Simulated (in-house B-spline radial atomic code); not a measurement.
Rn³⁺ (Z = 86, 83 electrons); electrons: [Xe] 4f14 5d10 6s2 6p3 (open shells shared over both j by 2j + 1). It is put inside a hard spherical wall of varying radius. All numbers are computed, not measured: Dirac-Hartree-Fock, average of configuration, Fermi nucleus, hard spherical wall, basis-set limit (an in-house B-spline radial code). Wanted, and plotted below: the outer orbital energies, on a scale that is linear within ±10 eV and logarithmic beyond.

The levels rise as the wall closes in: 6p3/2 goes from −37.8 eV at 8.71 bohr to 217.2 eV at 1.56 bohr and passes zero between 2.65 and 2.39 bohr. No two of the levels drawn cross. The fastest to rise is 6p3/2 (by 254.9 eV), the slowest 5p3/2 (by 86.0 eV): the wall presses hardest on the most extended orbitals.

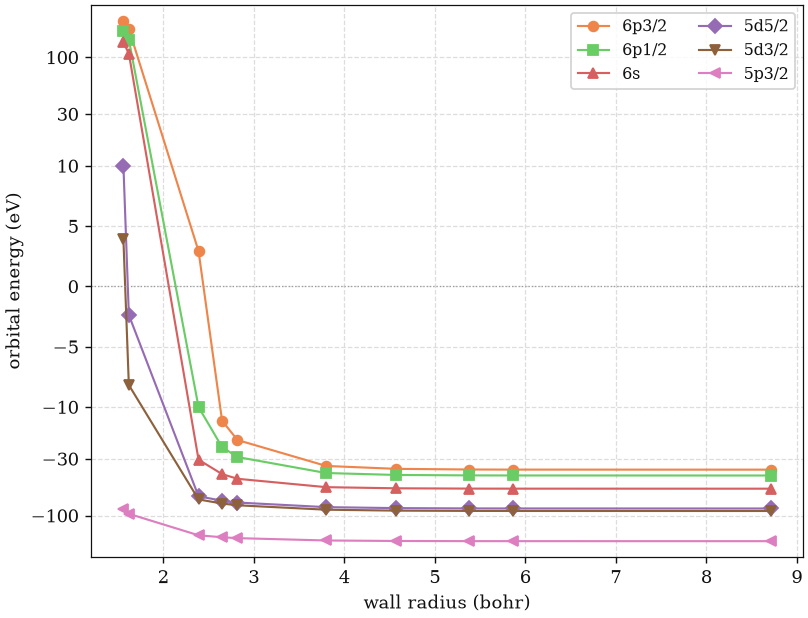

Timing: 10 timed runs behind this took 0.93 to 1.3 s of wall time each (median 1 s), on one thread (processor not recorded).
